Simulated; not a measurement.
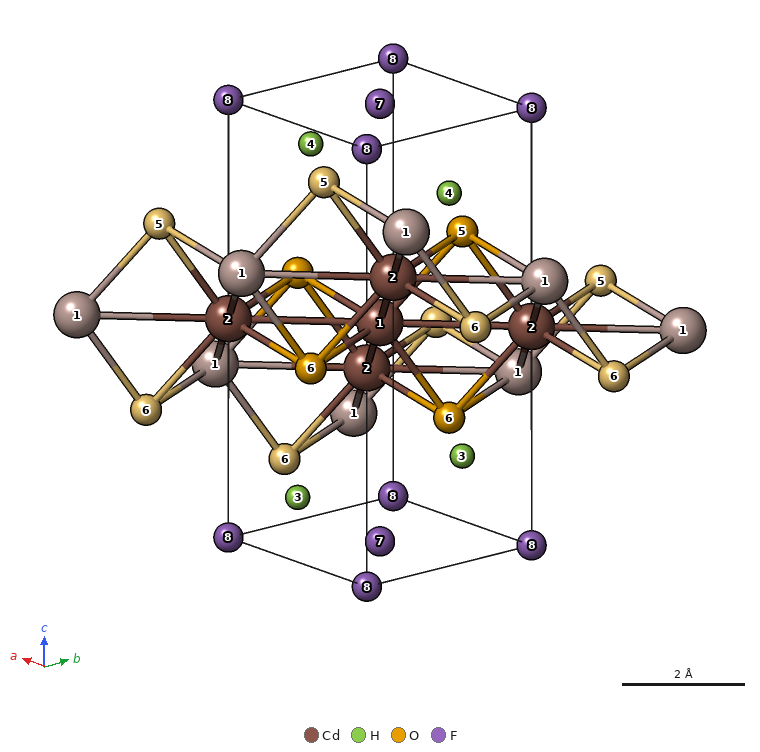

**Figure 1.** The input geometry (ball-and-stick view of the cell of the calculation, seen at an oblique angle; neighbours outside the cell are drawn fainter; atoms are numbered from 1 in the order of the input). An atom can appear more than once, as a periodic image.

## CdHOF: single-point calculation

System: CdHOF (P4/nmm, 8 atoms in the cell).
Method: DFT PBE, scalar-relativistic, plane waves, PAW, spin-polarised.

The structure was made by swapping elements on the sites of another compound; it need not be a known phase. It belongs to a series of runs on one base structure; here: LaCuSO type (P4/nmm, No. 129). Figures and captions count atoms from 1; the log counts them from 0 in places.

**Input file**
```yaml
crystal:
  lattice:
    - [3.5438897082, 0.0, 0.0]
    - [0.0, 3.5438897082, 0.0]
    - [0.0, 0.0, 7.553289338]
  atoms:
    - { symbol: Cd, position: [0.5, 0.5, 0.5] }
    - { symbol: Cd, position: [0.0, 0.0, 0.5] }
    - { symbol: H, position: [0.5, 0.0, 0.1478] }
    - { symbol: H, position: [0.0, 0.5, 0.8522] }
    - { symbol: O, position: [0.5, 0.0, 0.661], spin: 1.0 }
    - { symbol: O, position: [0.0, 0.5, 0.339], spin: 1.0 }
    - { symbol: F, position: [0.5, 0.5, 0.0], spin: 1.0 }
    - { symbol: F, position: [0.0, 0.0, 0.0], spin: 1.0 }
basis:
  ecutwfc: 420
kpoints:
  mp_grid: { grid: [6, 6, 4] }
hamiltonian:
  xc: pbe
scf:
  occupations: { method: gaussian, width: 0.1 }
  lower_state_search: "off"
output:
  forces: true
  stress: true
  eigenvalues: true
  populations: true
magnetization:
  spin_polarized: true
```

Machine: 1 thread of Intel Xeon (Sapphire Rapids), 16 GiB of memory available, shared host.

Command:
```bash
dft run input.yaml --threads 1 --pin off --max-ram 2560MiB --backend cpu --events-out ev --progress --plain --runs-dir out
```

**Output**
```
Engine: dft, x86_64-unknown-linux-gnu
Pseudopotentials: kind: paw
Pseudopotential: Cd, paw, valence charge 20, recommended cutoff 420 eV (normal), Cd.paw
Pseudopotential: H, paw, valence charge 1, recommended cutoff 420 eV (normal), H.paw
Pseudopotential: O, paw, valence charge 6, recommended cutoff 420 eV (normal), O.paw
Pseudopotential: F, paw, valence charge 7, recommended cutoff 420 eV (normal), F.paw
Functional definition: PBE
  parameter kappa = 0.804
  parameter beta = 0.06672455060314922
  exchange = pbe_x(kappa = kappa, mu = beta*pi^2/3)
  correlation = pbe_c(beta = beta)
Crystal: 8 atoms, lattice volume = 94.863 Å³
Basis set: ecut = 420 eV, 1861 PW (Γ), exchange–correlation on 48×48×108 points (8 copies of the dense FFT grid, shifted against one another)
Bands: 44, of which v1, the nominal top of the filled ones, is band 34 counted from 1 (33 counted from 0)
Symmetry: 16 space group operations
Space group: P4/nmm (ITA 129), of the structure as read, at distance tolerance 4.6e-5 Å
Magnetic group: BNS 129.411 (UNI 1071), of the structure as read, at distance tolerance 4.6e-5 Å
k-points: 30 of 144
Non-local potential: Cd, projectors of the file, l = 0: 3, l = 1: 2, l = 2: 2, l = 3: 1
Non-local potential: H, projectors of the file, l = 0: 2, l = 1: 1
Non-local potential: O, projectors of the file, l = 0: 2, l = 1: 2, l = 2: 1
Non-local potential: F, projectors of the file, l = 0: 2, l = 1: 2, l = 2: 1
PAW form: soft (Blöchl's): semilocal exchange-correlation on the pseudo side does not see the compensation charge
PAW one-centre angular grid: Cd, 590 points (default); XC on 64 Gauss nodes
PAW one-centre angular grid: H, 110 points (default); XC on 64 Gauss nodes
PAW one-centre angular grid: O, 110 points (default); XC on 64 Gauss nodes
PAW one-centre angular grid: F, 110 points (default); XC on 64 Gauss nodes
Starting moments: Σ|m| = 4 μB on 4 of 8 sites
Initial wavefunctions: pseudopotential atomic-orbital guess
Functional: x = pbe(κ = 0.804, μ = 0.2195149727645171), c = pbe(β = 0.06672455060314922)
SCF iter   1: F=—  HF=-19306.323062 eV  |F-HF|=—  |Δ(HF+E_count)|=         —  Δρ=2.44e-1 (↑2.18e-1 ↓2.44e-1)  dr2=4.24e2  dr2_m=1.26e0  M=3.011 μB ∫|m|=3.244 μB  β_m=0.30  ethr=3.10e-3  ⟨swp⟩=9.1  Hψ=12612  notcnv=0
preconditioner: auto → Kerker (q_TF=auto, 2.581 Å⁻¹)  [metal: Δε(μ)=0.007 eV  Ē_g=16.401 eV  σ=0.100 eV  W_gap=0.04  n_scr=30 (ndim 8)  ℏωp=27.5 eV  f_vac=0.128  D(μ)=4.86/eV (n_scr^D=46)]
spin=Collinear: Kerker preconditioning applied to the charge; magnetization (m = ρ↑ − ρ↓) channel mixes plain (no charge-response kernel on spin).
SCF iter   2: F=—  HF=-19283.936292 eV  |F-HF|=—  |Δ(HF+E_count)|=    2.24e1  Δρ=1.26e-1 (↑8.45e-2 ↓1.26e-1)  dr2=2.60e1  dr2_m=2.66e0  M=0.116 μB ∫|m|=0.852 μB  β_m=0.30  ethr=3.10e-3  ⟨swp⟩=4.0  Hψ=6945  notcnv=0  defer=157
SCF iter   3: F=—  HF=-19280.561054 eV  |F-HF|=—  |Δ(HF+E_count)|=    3.38e0  Δρ=4.12e-2 (↑3.90e-2 ↓4.12e-2)  dr2=1.05e1  dr2_m=5.13e-1  M=0.988 μB ∫|m|=1.457 μB  β_m=0.30  ethr=3.10e-3  ⟨swp⟩=2.9  Hψ=5246  notcnv=0  defer=176
SCF iter   4: F=—  HF=-19279.087223 eV  |F-HF|=—  |Δ(HF+E_count)|=    1.47e0  Δρ=3.24e-2 (↑2.62e-2 ↓3.24e-2)  dr2=7.89e0  dr2_m=2.60e-1  M=1.131 μB ∫|m|=1.600 μB  β_m=0.30  ethr=3.10e-3  ⟨swp⟩=2.7  Hψ=5213  notcnv=0  defer=200
SCF iter   5: F=—  HF=-19278.445996 eV  |F-HF|=—  |Δ(HF+E_count)|=   6.41e-1  Δρ=2.60e-2 (↑2.24e-2 ↓2.60e-2)  dr2=1.21e0  dr2_m=3.82e-1  M=0.487 μB ∫|m|=1.068 μB  β_m=0.30  ethr=3.10e-3  ⟨swp⟩=2.4  Hψ=2880  notcnv=0  defer=200
SCF iter   6: F=—  HF=-19278.303865 eV  |F-HF|=—  |Δ(HF+E_count)|=   1.42e-1  Δρ=3.33e-2 (↑3.33e-2 ↓2.10e-2)  dr2=1.63e0  dr2_m=2.20e-1  M=0.464 μB ∫|m|=1.010 μB  β_m=0.30  ethr=1.77e-3  ⟨swp⟩=2.5  Hψ=5109  notcnv=0  defer=244
Mixer restart at iter 6: flushing history
spin-set hold released at iteration 6 (site moments contracting): the magnetisation degrees of freedom join the quasi-Newton model from the next iteration; the mixer history was flushed
SCF iter   7: F=—  HF=-19278.233110 eV  |F-HF|=—  |Δ(HF+E_count)|=   7.08e-2  Δρ=2.13e-2 (↑1.80e-2 ↓2.13e-2)  dr2=1.69e-1  dr2_m=2.86e-1  M=0.175 μB ∫|m|=0.746 μB  β_m=0.37  ethr=1.77e-3  ⟨swp⟩=2.0  Hψ=3759  notcnv=0  defer=238
SCF iter   8: F=—  HF=-19278.292527 eV  |F-HF|=—  |Δ(HF+E_count)|=   5.94e-2  Δρ=1.50e-2 (↑1.35e-2 ↓1.50e-2)  dr2=9.01e-2  dr2_m=1.50e-1  M=0.145 μB ∫|m|=0.668 μB  β_m=0.37  ethr=2.49e-4  ⟨swp⟩=1.4  Hψ=2480  notcnv=0  defer=238
SCF iter   9: F=—  HF=-19278.347391 eV  |F-HF|=—  |Δ(HF+E_count)|=   5.49e-2  Δρ=7.19e-3 (↑7.05e-3 ↓7.19e-3)  dr2=3.18e-2  dr2_m=3.76e-2  M=0.088 μB ∫|m|=0.523 μB  β_m=0.61  ethr=1.32e-4  ⟨swp⟩=1.8  Hψ=3205  notcnv=0  defer=236
SCF iter  10: F=—  HF=-19278.363142 eV  |F-HF|=—  |Δ(HF+E_count)|=   1.58e-2  Δρ=1.21e-3 (↑1.09e-3 ↓1.21e-3)  dr2=5.27e-3  dr2_m=7.48e-4  M=0.053 μB ∫|m|=0.381 μB  β_m=0.80  ethr=4.68e-5  ⟨swp⟩=2.0  Hψ=4047  notcnv=0  defer=237
SCF iter  11: F=—  HF=-19278.365661 eV  |F-HF|=—  |Δ(HF+E_count)|=   2.52e-3  Δρ=1.21e-3 (↑6.37e-4 ↓1.21e-3)  dr2=2.44e-3  dr2_m=6.22e-4  M=0.060 μB ∫|m|=0.315 μB  β_m=0.90  ethr=7.75e-6  ⟨swp⟩=2.0  Hψ=3237  notcnv=0  defer=238
SCF iter  12: F=—  HF=-19278.366560 eV  |F-HF|=—  |Δ(HF+E_count)|=   8.99e-4  Δρ=7.59e-4 (↑2.99e-4 ↓7.59e-4)  dr2=6.78e-4  dr2_m=2.09e-4  M=0.063 μB ∫|m|=0.253 μB  β_m=0.95  ethr=3.58e-6  ⟨swp⟩=2.0  Hψ=2967  notcnv=0  defer=238
SCF iter  13: F=—  HF=-19278.367033 eV  |F-HF|=—  |Δ(HF+E_count)|=   4.74e-4  Δρ=3.49e-4 (↑1.89e-4 ↓3.49e-4)  dr2=1.19e-4  dr2_m=4.92e-5  M=0.062 μB ∫|m|=0.200 μB  β_m=0.98  ethr=9.97e-7  ⟨swp⟩=2.0  Hψ=3094  notcnv=0  defer=238
SCF iter  14: F=—  HF=-19278.367179 eV  |F-HF|=—  |Δ(HF+E_count)|=   1.45e-4  Δρ=1.83e-4 (↑1.13e-4 ↓1.83e-4)  dr2=2.28e-5  dr2_m=1.55e-5  M=0.059 μB ∫|m|=0.169 μB  β_m=0.99  ethr=1.74e-7  ⟨swp⟩=2.0  Hψ=3851  notcnv=0  defer=238
SCF iter  15: F=—  HF=-19278.367044 eV  |F-HF|=—  |Δ(HF+E_count)|=   1.34e-4  Δρ=6.45e-5 (↑6.45e-5 ↓5.43e-5)  dr2=2.60e-6  dr2_m=2.43e-6  M=0.056 μB ∫|m|=0.155 μB  β_m=0.99  ethr=3.36e-8  ⟨swp⟩=2.1  Hψ=4008  notcnv=0  defer=238
SCF iter  16: F=—  HF=-19278.367050 eV  |F-HF|=—  |Δ(HF+E_count)|=   5.93e-6  Δρ=4.59e-5 (↑1.66e-5 ↓4.59e-5)  dr2=1.14e-6  dr2_m=7.41e-7  M=0.055 μB ∫|m|=0.149 μB  β_m=1.00  ethr=3.83e-9  ⟨swp⟩=2.0  Hψ=3967  notcnv=0  defer=238
SCF iter  17: F=—  HF=-19278.367053 eV  |F-HF|=—  |Δ(HF+E_count)|=   2.87e-6  Δρ=4.23e-5 (↑4.23e-5 ↓2.00e-5)  dr2=5.20e-6  dr2_m=1.27e-7  M=0.054 μB ∫|m|=0.144 μB  β_m=0.81  ethr=1.67e-9  ⟨swp⟩=2.4  Hψ=4009  notcnv=0  defer=238  recentre
SCF iter  18: F=—  HF=-19278.367052 eV  |F-HF|=—  |Δ(HF+E_count)|=   1.11e-6  Δρ=2.69e-5 (↑1.30e-5 ↓2.69e-5)  dr2=4.70e-7  dr2_m=3.07e-7  M=0.054 μB ∫|m|=0.146 μB  β_m=0.90  ethr=1.67e-9  ⟨swp⟩=2.0  Hψ=3709  notcnv=0  defer=238
iter 19 did not close the SCF: its close was put off for a magnetic moment that had not settled (scf_convergence_deferred on its scf_iter line)
SCF iter  19: F=-19278.367053 eV  HF=-19278.367053 eV  |F-HF|=4.96e-8  |Δ(HF+E_count)|=   1.32e-6  Δρ=5.91e-6 (↑5.91e-6 ↓4.39e-6)  dr2=8.75e-8  dr2_m=1.92e-8  M=0.052 μB ∫|m|=0.141 μB  β_m=0.95  ethr=1.47e-10  ⟨swp⟩=10.6  Hψ=13534  notcnv=0
iter 20 did not close the SCF: its close was put off for a magnetic moment that had not settled (scf_convergence_deferred on its scf_iter line)
SCF iter  20: F=-19278.367053 eV  HF=-19278.367053 eV  |F-HF|=1.09e-8  |Δ(HF+E_count)|=   1.17e-7  Δρ=2.34e-6 (↑2.34e-6 ↓1.23e-6)  dr2=1.70e-8  dr2_m=1.27e-9  M=0.052 μB ∫|m|=0.139 μB  β_m=0.98  ethr=1.29e-10  ⟨swp⟩=3.0  Hψ=8264  notcnv=0
iter 21 did not close the SCF: its close was put off for a magnetic moment that had not settled (scf_convergence_deferred on its scf_iter line)
SCF iter  21: F=-19278.367054 eV  HF=-19278.367054 eV  |F-HF|=3.46e-10  |Δ(HF+E_count)|=   1.08e-8  Δρ=6.72e-7 (↑6.72e-7 ↓3.35e-7)  dr2=1.17e-9  dr2_m=9.28e-11  M=0.052 μB ∫|m|=0.138 μB  β_m=0.99  ethr=2.49e-11  ⟨swp⟩=2.0  Hψ=7360  notcnv=0
SCF iter  22: F=-19278.367054 eV  HF=-19278.367054 eV  |F-HF|=3.64e-11  |Δ(HF+E_count)|=  9.64e-10  Δρ=2.07e-7 (↑2.07e-7 ↓1.92e-7)  dr2=1.59e-10  dr2_m=1.06e-11  M=0.052 μB ∫|m|=0.138 μB  ethr=1.72e-12  ⟨swp⟩=1.1  Hψ=6922  notcnv=0
SCF 1 converged in 22 iterations: F = -19278.367054 eV  dr2 = 1.59e-10
  greatest PAW one-centre occupation: 1.000 electrons in one spin orbital (limit 2), on the Cd atom at site 1 (counted from 0), in its partial waves of l = 1
```

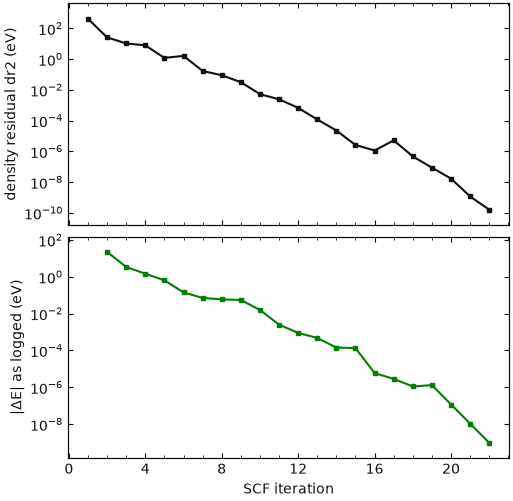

**Figure 2.** Convergence of the self-consistent field: density residual dr2 and size of the energy change against the SCF iteration. The residual comes down, with one marked jump up, by a factor of about 5, at step 17.

```
SCF converged after 22 iterations
Magnetization: 0.0519 μB (34.0259 up, 33.9741 down)
Absolute magnetization: 0.1383 μB (∫|ρ↑−ρ↓|, with the PAW one-centre terms)
Spin contamination: 0.0025 ħ² per cell (⟨S²⟩ above its minimum at these occupations)
Per-site moments (μB) at R_I (Å): [(-7.392075824976615e-5, 0.8865044514644627), (-7.39207582498041e-5, 0.8865044514644627), (-0.015543770219688648, 0.8638979440132709), (-0.01554377021968858, 0.863897944013271), (-0.0015500258699056532, 0.8865044514644627), (-0.0015500258699056447, 0.8865044514644627), (0.045923597048237515, 0.8638979440132709), (0.04592359704823749, 0.8638979440132709)]
Free energy (F): -19278.367054 eV
Harris-Foulkes:  -19278.367054 eV  (|F-HF|=3.64e-11)
Internal energy: -19278.360422 eV  (E = F + TS)
E sigma→0 (E₀):  -19278.363738 eV
Entropy (-TS):   -0.006632 eV (-0.829 meV/atom)
Fermi energy:    6.130641 eV
--- Per-component energies (eV) ---
  E_band       = -1118.669162
  E_kinetic    = 1789.669761
  E_local      = -12547.722361  (includes V_loc(G=0)·N_el)
  E_nonlocal   = 315.420430
  E_hartree    = 5730.209386
  E_xc         = -674.659631
  E_vxc        = -854.526933  (∫ρ·V_xc dr)
  E_paw        = -8882.394197  (= ΣΔE_a)
  E_vpaw       = -1281.937685  (= ΣTr[D̂ρ^β])
  E_aug_tail   = 0.007663  (compensation charges beyond the density's cutoff)
  E_ewald      = -5008.891473
  E_smearing   = -0.006632  (= −TS)
  E_closure    = -0.000000  (closes the sum)
  Σ components = -19278.367054   (vs F -19278.367054, Δ=0.00e0)
--- Forces (eV/Å), atoms counted from 1 ---
  atom   1  Cd     0.00000000     0.00000000     0.00000000
  atom   2  Cd     0.00000000     0.00000000     0.00000000
  atom   3  H      0.00000000     0.00000000    -2.84672068
  atom   4  H      0.00000000     0.00000000     2.84672068
  atom   5  O      0.00000000     0.00000000     1.30308292
  atom   6  O      0.00000000     0.00000000    -1.30308292
  atom   7  F      0.00000000     0.00000000     0.00000000
  atom   8  F      0.00000000     0.00000000     0.00000000
  max |Σ_I F_I| component: 0.00e0 eV/Å
--- Stress (GPa, compression-positive) ---
       29.766257       0.000000       0.000000
        0.000000      29.766257       0.000000
        0.000000       0.000000      -2.085769
  P = ⅓ Tr σ = 19.1489 GPa (191.489 kbar)
--- Band table (eV; the first three rows and the last of 60) ---
  k-point 0 ↑: bands = ["-95.8427", "-95.7878", "-57.1325", "-57.1325", "-56.8716", "-56.8716", "-56.8173", "-56.7622", "-14.5578", "-13.5481", "-12.0117", "-11.7126", "-4.3539", "-3.6000", "-3.5576", "-3.1881", "-3.1881", "-1.4646", "-1.4646", "-0.9788", "-0.7026", "0.2960", "2.2789", "2.6468", "3.3308", "3.3308", "3.8612", "3.8612", "4.9319", "4.9957", "5.3019", "5.3019", "5.4805", "5.7784", "5.7784", "7.3975", "8.1992", "11.4046", "14.7105", "14.7105", "15.3834", "17.3772", "19.1651", "19.4185"]
  k-point 1 ↑: bands = ["-95.8427", "-95.7878", "-57.1325", "-57.1325", "-56.8716", "-56.8716", "-56.8174", "-56.7622", "-14.5576", "-13.5481", "-12.0149", "-11.7099", "-4.3539", "-3.5954", "-3.5603", "-3.1882", "-3.1882", "-1.4646", "-1.4646", "-0.9792", "-0.7026", "0.2960", "2.2764", "2.6204", "3.3522", "3.3522", "3.8307", "3.8307", "4.9077", "4.9975", "5.3126", "5.3126", "5.7089", "5.7773", "5.7773", "6.9771", "8.4954", "11.3128", "14.7104", "14.7104", "15.4167", "17.2920", "18.9190", "20.0951"]
  k-point 2 ↑: bands = ["-95.8427", "-95.7878", "-57.1325", "-57.1325", "-56.8716", "-56.8716", "-56.8173", "-56.7622", "-14.5573", "-13.5481", "-12.0179", "-11.7072", "-4.3539", "-3.5898", "-3.5639", "-3.1883", "-3.1883", "-1.4645", "-1.4645", "-0.9796", "-0.7026", "0.2960", "2.2738", "2.5951", "3.3764", "3.3764", "3.7977", "3.7977", "4.8929", "4.9992", "5.3232", "5.3232", "5.7760", "5.7760", "6.1155", "6.4603", "8.7055", "11.2161", "14.7104", "14.7104", "15.4525", "17.2058", "18.9125", "19.9419"]
  k-point 29 ↓: bands = ["-95.8151", "-95.8151", "-57.1648", "-57.1648", "-56.8475", "-56.8475", "-56.7891", "-56.7891", "-13.9158", "-13.9158", "-11.5707", "-11.5707", "-3.8723", "-3.8723", "-2.2281", "-2.2281", "-2.1856", "-2.1856", "-1.4111", "-1.4111", "-0.9736", "-0.9736", "2.2035", "2.2035", "2.8213", "2.8213", "3.2347", "3.2347", "3.3436", "3.3436", "4.6011", "4.6011", "6.1427", "6.1427", "7.3461", "7.3461", "11.2146", "11.2146", "12.9065", "12.9065", "16.2487", "16.2487", "19.1654", "19.1654"]
--- Löwdin populations: 8 sites ---
  site symbol       q [e]    m [muB]
     0     Cd     18.6793     0.0001
     1     Cd     18.6793     0.0001
     2      H      0.6723    -0.0203
     3      H      0.6723    -0.0203
     4      O      7.0509    -0.0014
     5      O      7.0509    -0.0014
     6      F      7.3321     0.0481
     7      F      7.3321     0.0481
  spilling = 0.007809 (of n_electrons = 68.000000)
```

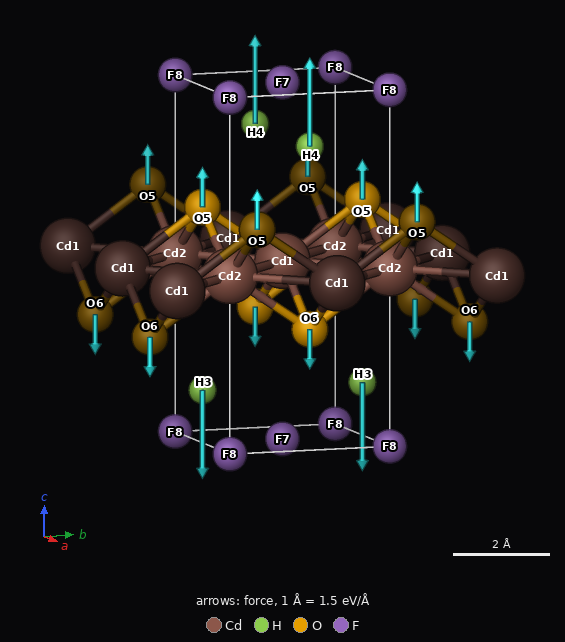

**Figure 3.** Forces on the atoms as teal arrows (ball-and-stick view of the cell of the calculation, seen slightly off an axis; neighbours outside the cell are drawn fainter; atoms are numbered from 1 in the order of the input). The largest act on H3, H4 (2.85 eV/Å); O5, O6 (1.30 eV/Å). The geometry is not a stationary point of this energy.

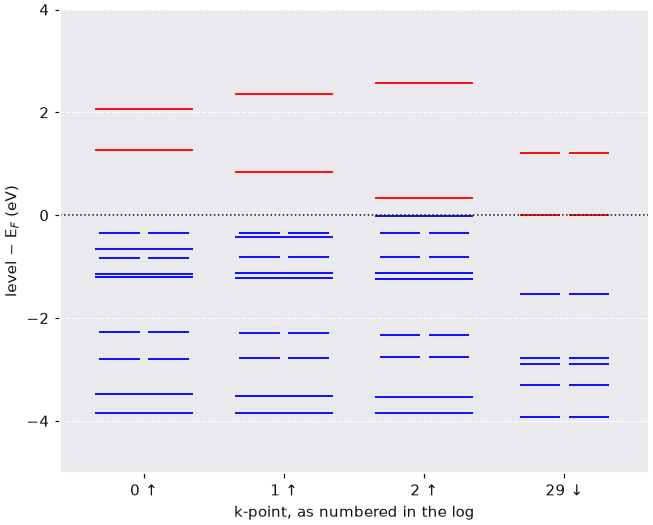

**Figure 4.** Kohn–Sham levels near the Fermi level (dotted) at the few k-points that the log prints; levels within 0.02 eV of each other stand side by side. The system is metallic on the full mesh.

**Key numbers**

| quantity | value |
| --- | --- |
| outcome | converged |
| space group (tolerance 0.01 Å) | P4/nmm (129) |
| electrons treated | 68 |
| free energy | −19278.3671 eV |
| Fermi energy | 6.131 eV |
| gap on the k-point mesh | none (metallic) |
| net moment of the cell | 0.05 μB |
| integrated absolute moment | 0.14 μB |
| pressure | 19.15 GPa |
| largest force (length of the vector) | 2.847 eV/Å |
| wall time | 21 s |
| peak memory | 0.52 GiB |
